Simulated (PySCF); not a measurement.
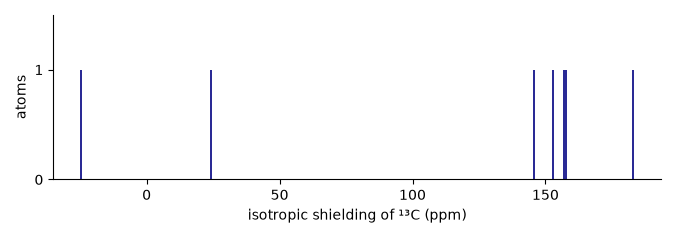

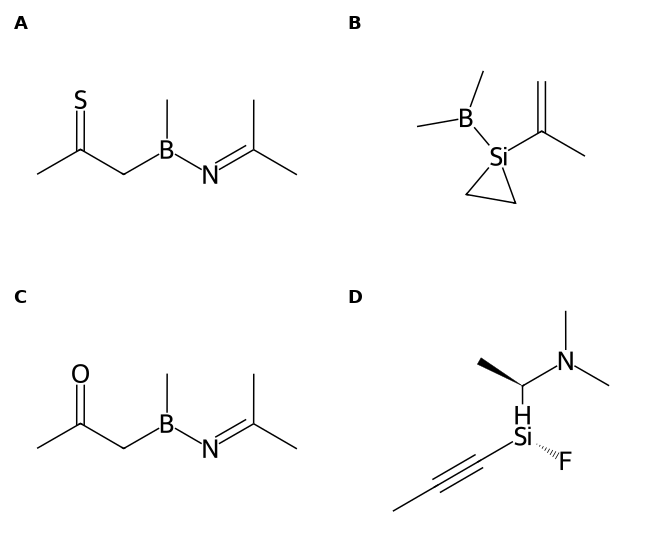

The sticks are computed shieldings of one of the molecules, for one fixed geometry (GFN2-xTB) with near-equal lines merged to their mean. Low shielding means a high chemical shift. Method: GIAO PBE0/pcSseg-1 NMR shielding, non-relativistic, gas phase (PySCF 2.14.0).

Question: Match the spectrum to a structure.

Answer: C, `CB(CC(C)=O)N=C(C)C`. Its 7 C atoms give lines at −24.8, 24.2, 145.6, 152.8, 157.0, 157.8, 183.1 ppm.

The geometry is semi-empirical. Around B, Si such bond lengths and angles can be off by a tenth of an ångström or more and by several degrees, and values that hang on the shape move with them.

Timing: 4 timed runs behind this (PBE0/pcSseg-1 NMR shielding; inputs of 24 atoms) took 1.8 to 2.4 min of wall time each, on one thread of Arm Neoverse N1. The hosts were shared with other jobs, which can slow a run.
